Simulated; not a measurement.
Run report: SnH2F, single-point calculation

The run: single-point calculation of SnH2F, multiplicity 2, SMILES [F][SnH2]. Method and program: CAM-B3LYP/def2-TZVPP, UKS, core potentials def2-TZVPP.

The geometry was optimised with B3LYP/def2-SVP.

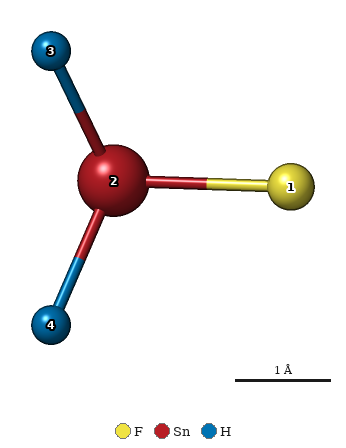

**Figure 1.** The structure as given in the input (ball-and-stick view, seen on its broad side; atoms are numbered from 1 in the order of the input). Sticks mark near contacts.

**The input**
```yaml
crystal:
  periodic: [false, false, false]
  atoms:
    - {symbol: F, position_ang: [-1.578464, -0.192952, 0.651193]}
    - {symbol: Sn, position_ang: [0.022298, -0.249303, -0.478630]}
    - {symbol: H, position_ang: [1.202524, -1.057188, 0.527919]}
    - {symbol: H, position_ang: [0.409142, 1.439043, -0.720682]}
basis:
  gaussian: {orbitals: def2-TZVPP}
magnetization: {spin_polarized: true, initial_magnetization: 1}
hamiltonian: {xc: {name: CAM-B3LYP}}
```

Run on 1 thread of Intel Xeon @ 2.50GHz (Skylake/Cascade Lake), 32 GiB of memory available, shared host.

Launched with:
```bash
dft run in.yaml --threads 1 --pin off --max-ram 3480MiB --events-out events.jsonl --progress --plain --runs-dir runs
```

**The program's output**
```
Functional definition: CAM-B3LYP
  name "CAM-B3LYP"
  parameter alpha = 0.19
  parameter beta = 0.46
  parameter omega = 0.33/bohr
  parameter ac = 0.81
  exchange = (1 - alpha - beta)*b88_x + beta*b88_x_sr(omega) + alpha*exact_x + beta*exact_x_lr(omega)
  correlation = (1 - ac)*vwn5_c + ac*lyp_c
706 factors; their error is unknown
156 factors; integrals over basis functions are off by at most 3.5e-5 eV
mean field evaluation 1: about -8577.9109 eV, gradient 2.9e1 eV
mean field evaluation 2: about -8571.6241 eV, gradient 5.6e1 eV
mean field evaluation 4: about -8580.6010 eV, gradient 1.0e0 eV
mean field evaluation 8: about -8580.6741 eV, gradient 4.2e-2 eV
mean field evaluation 16: about -8580.6741 eV, gradient 3.1e-5 eV
mean field -8580.67411345 eV, -315.3339574793 hartree, gradient 3.1e-5 eV, S^2 0.753813; 0 other end points of the search recorded, 0 dependent functions left out
reference -8580.67422155 eV, -315.3339614522 hartree; 17, 16 occupied and 92, 93 virtual orbitals, 706 factors
Total energy: -8580.67422155 eV, -315.3339614522 hartree
```

**Summary**

```tsv
quantity	value
outcome	converged
total energy	−315.333961 hartree
basis functions	109
⟨S²⟩	0.754
SCF solution under orbital rotations	stable
wall time	3.3 s
peak memory	0.22 GiB
```
